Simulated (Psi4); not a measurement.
# CH3Cl2Si (SMILES [CH2][SiH](Cl)Cl) at UTPSSh/6-31G(d) (spherical functions)

What is the vertical ionisation energy of CH3Cl2Si at UTPSSh/6-31G* (spherical functions)? 

Program for the calculation: Psi4 1.11.

## 1. The structure to begin with

CH3Cl2Si: 7 atoms, total charge 0, spin state doublet. SMILES: `[CH2][SiH](Cl)Cl`. The coordinates come from a PBE0-D4/def2-TZVP relaxation. This is one conformer, not always the lowest.

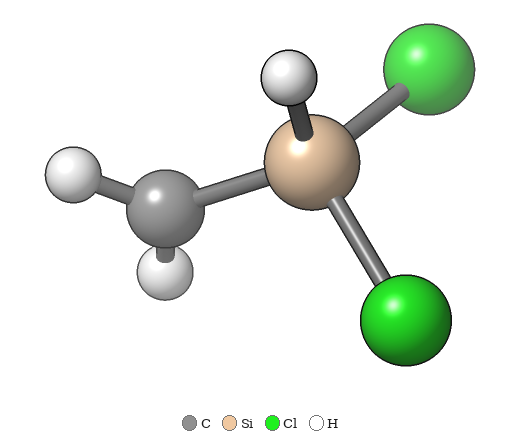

The structure, seen from a chosen angle (carbon grey, silicon light orange, chlorine green, hydrogen white).

## 2. Energy and gradient at UTPSSh/6-31G(d) (spherical functions)

ch3cl2si.xyz reads:

```xyz
7
CH3Cl2Si
C     -0.692700     0.892600     0.197500
Si     0.466300    -0.499500    -0.003900
Cl     1.593800    -0.235400    -1.694300
Cl    -0.574000    -2.252500    -0.209200
H     -1.447700     1.127200    -0.545500
H     -0.668800     1.540600     1.067500
H      1.384500    -0.641000     1.142000
```

run.py reads:

```python
import psi4

psi4.set_memory('2200 MB')
psi4.set_num_threads(1)
psi4.core.set_output_file('ch3cl2si.out', False)

with open('ch3cl2si.xyz') as f:
    atoms = ''.join(f.readlines()[2:])
mol = psi4.geometry('0 2\n' + atoms + 'symmetry c1')

psi4.set_options({
    'reference': 'uks',
    'puream': True,
    'e_convergence': 1e-09,
    'd_convergence': 1e-08,
    'scf_type': 'pk',
    'dft_radial_points': 99,
    'dft_spherical_points': 590,
    'maxiter': 100,
})

result, w = psi4.gradient('tpssh/6-31G*', molecule=mol, return_wfn=True)
print('gradient / Eh bohr^-1')
print(result.np.round(6))
print(f'energy = {w.energy():.10f} Eh')
```

Launch:

```
$ python run.py
```

ch3cl2si.out:

```text
[...]
  Running in c1 symmetry.
[...]
  Nuclear repulsion =  261.789143782980091
[...]
  Multiplicity = 2
[...]
  Nalpha       = 29
  Nbeta        = 28
[...]
    Number of basis functions: 74
[...]
   @UKS iter   1: -1249.68759793016989   -1.21731e-01   6.77885e-03 DIIS/ADIIS
[...]
   @UKS iter  14: -1249.84164056160125   -4.54747e-13   2.05173e-09 DIIS
[...]
   @S^2 Observed:                7.544407196E-01
[...]
    Orbital Energies [Eh]
    ---------------------
    Alpha Occupied:
       1A   -101.369942     2A   -101.369885     3A    -66.061064
       4A    -10.158085     5A     -9.378035     6A     -9.377967
       7A     -7.124702     8A     -7.124648     9A     -7.118186
      10A     -7.118128    11A     -7.117875    12A     -7.117813
      13A     -5.287778    14A     -3.637464    15A     -3.635469
      16A     -3.632439    17A     -0.830673    18A     -0.804060
      19A     -0.698946    20A     -0.519484    21A     -0.443347
      22A     -0.403730    23A     -0.394674    24A     -0.387955
      25A     -0.329672    26A     -0.324641    27A     -0.312409
      28A     -0.309189    29A     -0.254787
    Alpha Virtual:
[...]
  @UKS Final Energy: -1249.84164056160125
   => Energetics <=
    Nuclear Repulsion Energy =            261.7891437829800907
    One-Electron Energy =               -2246.6079869400359712
    Two-Electron Energy =                 810.9141722661357790
    DFT Exchange-Correlation Energy =     -75.9369696706813642
    Empirical Dispersion Energy =           0.0000000000000000
    VV10 Nonlocal Energy =                  0.0000000000000000
    Total Energy =                      -1249.8416405616012526
[...]
 Multipole Moments:
 ------------------------------------------------------------------------------------
     Multipole            Electronic (a.u.)      Nuclear  (a.u.)        Total (a.u.)
 ------------------------------------------------------------------------------------
 L = 1.  Multiply by 2.5417464519 to convert [e a0] to [Debye]
 Dipole X            :          1.6753737           -1.9619314           -0.2865577
 Dipole Y            :         -4.2422575            4.9504236            0.7081661
 Dipole Z            :         -3.3163705            3.8587550            0.5423845
 Magnitude           :                                                    0.9369074
[...]
  -Total Gradient:
     Atom            X                  Y                   Z
    ------   -----------------  -----------------  -----------------
       1        0.001732080072    -0.002197832491    -0.000527293305
       2       -0.003640345572    -0.000449697315    -0.005928220139
       3       -0.004739834013    -0.001212263241     0.006084413158
       4        0.003851194600     0.006756346658     0.000190910233
       5        0.001826411042    -0.001028403272     0.001211788299
       6        0.000316097020    -0.001714258088    -0.001778477547
       7        0.000652060573    -0.000140696524     0.000762898284
[...]
```

Standard output:

```text
gradient / Eh bohr^-1
[[ 0.001732 -0.002198 -0.000527]
 [-0.00364  -0.00045  -0.005928]
 [-0.00474  -0.001212  0.006084]
 [ 0.003851  0.006756  0.000191]
 [ 0.001826 -0.001028  0.001212]
 [ 0.000316 -0.001714 -0.001778]
 [ 0.000652 -0.000141  0.000763]]
energy = -1249.8416405616 Eh
```

It took 95 s on 1 thread of Intel Xeon Platinum 8259CL at 2.50GHz (Skylake/Cascade Lake), shared host; peak memory 1.1 GiB.

## 3. The singlet cation: the energy at TPSSh/6-31G(d) (spherical functions)

ch3cl2si.in reads:

```
memory 2200 MB

molecule mol {
  1 1
  C     -1.30901329     1.68676954     0.37322091
  Si     0.88117929    -0.94391820    -0.00736993
  Cl     3.01184550    -0.44484153    -3.20176297
  Cl    -1.08470280    -4.25660810    -0.39533071
  H     -2.73575651     2.13009929    -1.03084560
  H     -1.26384883     2.91131207     2.01728264
  H      2.61632582    -1.21131445     2.15806723
  units au
  symmetry c1
  no_reorient
  no_com
}

set {
  reference            rks
  puream               true
  e_convergence        1e-09
  d_convergence        1e-08
  scf_type             pk
  dft_radial_points    99
  dft_spherical_points 590
}

result, w = energy('tpssh/6-31G*', return_wfn=True)
oeprop(w, 'MULLIKEN_CHARGES', 'WIBERG_LOWDIN_INDICES', 'MAYER_INDICES')
```

Launch:

```
$ psi4 -i ch3cl2si.in -o ch3cl2si.out -n 1
```

ch3cl2si.out:

```text
[...]
  Running in c1 symmetry.
[...]
  Nuclear repulsion =  261.789143725078929
[...]
  Multiplicity = 1
[...]
  Nalpha       = 28
  Nbeta        = 28
[...]
    Number of basis functions: 74
[...]
   @RKS iter   1: -1249.45340835560182    1.12458e-01   3.03157e-03 ADIIS/DIIS
[...]
   @RKS iter  12: -1249.48233941390413   -2.72848e-12   1.76811e-09 DIIS
[...]
    Orbital Energies [Eh]
    ---------------------
    Doubly Occupied:
       1A   -101.584441     2A   -101.583854     3A    -66.275054
       4A    -10.485195     5A     -9.591058     6A     -9.590496
       7A     -7.337986     8A     -7.337383     9A     -7.332306
      10A     -7.331764    11A     -7.329634    12A     -7.329089
      13A     -5.503428    14A     -3.852528    15A     -3.851434
      16A     -3.848032    17A     -1.038330    18A     -1.008705
      19A     -0.964360    20A     -0.743787    21A     -0.712812
      22A     -0.632078    23A     -0.606232    24A     -0.591132
      25A     -0.533398    26A     -0.524539    27A     -0.510025
      28A     -0.509798
[...]
  @RKS Final Energy: -1249.48233941390413
   => Energetics <=
    Nuclear Repulsion Energy =            261.7891437250789295
    One-Electron Energy =               -2233.9697489540167226
    Two-Electron Energy =                 798.3121930327912423
    DFT Exchange-Correlation Energy =     -75.6139272177574782
    Empirical Dispersion Energy =           0.0000000000000000
    VV10 Nonlocal Energy =                  0.0000000000000000
    Total Energy =                      -1249.4823394139039010
[...]
 Multipole Moments:
 ------------------------------------------------------------------------------------
     Multipole            Electronic (a.u.)      Nuclear  (a.u.)        Total (a.u.)
 ------------------------------------------------------------------------------------
 L = 1.  Multiply by 2.5417464519 to convert [e a0] to [Debye]
 Dipole X            :        -36.3490074           35.8605767           -0.4884307
 Dipole Y            :         79.8184623          -79.1887844            0.6296779
 Dipole Z            :         55.9909775          -55.8699418            0.1210357
 Magnitude           :                                                    0.8060450
[...]
  Mulliken Charges: (a.u.)
   Center  Symbol    Alpha    Beta     Spin     Total
       1     C     3.13366  3.13366  0.00000 -0.26732
       2    SI     6.68576  6.68576  0.00000  0.62847
       3    CL     8.51159  8.51159  0.00000 -0.02318
       4    CL     8.51235  8.51235  0.00000 -0.02470
       5     H     0.33528  0.33528  0.00000  0.32943
       6     H     0.33527  0.33527  0.00000  0.32945
       7     H     0.48608  0.48608  0.00000  0.02785
   Total alpha = 28.00000, Total beta = 28.00000, Total charge =  1.00000
  Mayer Bond Indices:
[...]
```

Wall time 52 s (1 thread of Intel Xeon Platinum 8259CL at 2.50GHz (Skylake/Cascade Lake), shared host); peak memory 1.1 GiB.

## 4. Outcome

Level: UTPSSh/6-31G* (spherical functions).

| quantity | value |
| --- | --- |
| doublet CH3Cl2Si: total energy | -1249.84164 Eh |
| doublet CH3Cl2Si: dipole moment | 2.38 D |
| doublet CH3Cl2Si: HOMO energy (highest over α and β) | -6.93 eV |
| doublet CH3Cl2Si: LUMO energy (lowest over α and β) | -3.33 eV |
| doublet CH3Cl2Si: ⟨S²⟩ | 0.754 |
| doublet CH3Cl2Si: largest force on an atom | 0.401 eV/Å |
| singlet cation: total energy | -1249.48234 Eh |
| singlet cation: HOMO energy | -13.87 eV |
| singlet cation: LUMO energy | -12.23 eV |
| singlet cation: HOMO–LUMO gap | 1.64 eV |
| vertical ionisation energy (to the singlet cation) | 9.777 eV |

Removing an electron at fixed nuclei costs 9.78 eV (225 kcal/mol). The largest force (doublet CH3Cl2Si) is 0.40 eV/Å: the shape isn't a stationary point for this species at this level. Only the singlet of the ionised species was computed; a triplet could lie lower.
